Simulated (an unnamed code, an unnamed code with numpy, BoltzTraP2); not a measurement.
# CsLiH2 (invented, alpha-NaFeO2 type): Seebeck coefficient, 300 K against p-type doping, fitted and tested on a withheld row

System: CsLiH2 (invented, alpha-NaFeO2 type), 1 Li, 1 Cs and 2 H in the cell, space group R-3m. Cell as run: a = 6.688, b = 6.688, c = 6.688 Å, angles 31.3, 31.3, 31.3°, 4 atoms. From the study “Carriers in CsLiH2 (invented, alpha-NaFeO2 type)”.

Method: DFT PBEsol, scalar-relativistic, plane waves, PAW (unnamed code). Settings shared by all rows: cutoff 420 eV. Semilocal functionals usually give gaps that are too small, and light masses that are too light along with them. Spin–orbit coupling is left out, which can shift and split bands of the heavier elements. The structure was built on a prototype and is not known to exist; its stability against other structures was not tested.

Boltzmann transport in rigid bands with a constant relaxation time, without phonon drag. Mean of the diagonal.

The table, with one value held back:

```csv
p-type doping (cm⁻³),"Seebeck coefficient, 300 K (μV/K)"
1.000e17,856.1
1.000e18,?
3.000e18,563.1
1.000e19,459.6
3.000e19,365.5
1.000e20,263.9
3.000e20,175.4
1.000e21,93.6
```

What Seebeck coefficient, 300 K should the row at p-type doping = 1.000e18 cm⁻³ hold? Fit a suitable law to the other rows.

**Law.** For a non-degenerate semiconductor the Seebeck coefficient moves by (k/e) ln 10 = 198 μV/K for each decade of carriers, a straight line in log10 n. Only rows with |S| over 200 μV/K (a picked bound, near the onset of degeneracy) and past any maximum of |S| are used. In symbols, S = c0 + c1 log10 n, with Seebeck coefficient, 300 K in μV/K.

**Fit.** Least squares on 5 rows: the means are 18.7908 for log10 n and 501.64 for the value; the sums about the means are Sxx = 5.28223 and Sxy = -1043.74. So c1 = Sxy/Sxx = -197.595 and c0 = 501.64 − c1 × 18.7908 = 4214.61.

```csv
p-type doping (cm⁻³),log10 n,computed,fit,computed − fit
1.000e17,17,856.1,855.49,0.61
3.000e18,18.477,563.1,563.65,-0.55
1.000e19,19,459.6,460.30,-0.70
3.000e19,19.477,365.5,366.05,-0.55
1.000e20,20,263.9,262.71,1.19
```

The slope is -198 μV/K a decade, 100 % of the non-degenerate 198.

**Prediction.** At p-type doping = 1.000e18 cm⁻³, log10 n = 18, so the law predicts 657.90 μV/K. The computed value is 657.7 μV/K, 0.20 below the prediction (under 0.1 % of it). The row lies between fitted rows, so this is an interpolation. The miss is smaller than the rms residual of the fit, 0.76.

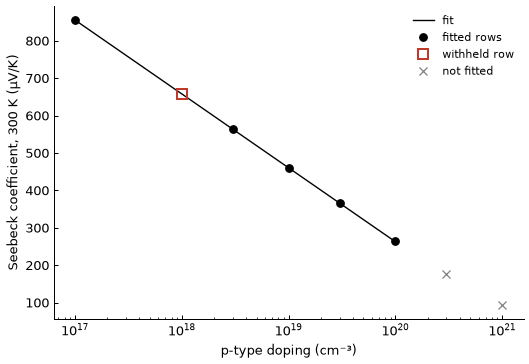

The rows, the fitted law and the withheld row.

Measured cost of this study's runs, whether or not they are used above (unnamed code, PBEsol, CsLiH2, 4 atoms, cutoff 420 eV), all on 2 threads of AMD EPYC 7R43 (Zen 3), shared host:

| run | k-mesh | dense mesh | runs | wall time |
| --- | --- | --- | --- | --- |
| SCF | 6×6×6 | – | 1 | 1.4 s |
| cell relaxation | 6×6×6 | – | 1 | 7.4 s |
| cell relaxation | 9×9×9 | – | 2 | 16 to 18 s each |
| SCF | 9×9×9 | – | 1 | 5.8 s |
| SCF, dense-mesh levels and bands, from a saved state | 9×9×9 | 18×18×18 | 1 | 15 s |
| SCF and states at listed k-points, from a saved state | 9×9×9 | – | 3 | 3.3 to 7.8 s each |

[Launcher and loader lines and one remark on files are left out of these logs.]

[Logs are printed without paths, hosts, clocks, repeated set-up lines and the standing remarks that a program may print on its own settings, such as how far it seeks lower states.]

[Hosts, paths, dates, database ids (printed as entryN), source tags and the programs' standing remarks are cut or masked in the printed files.]
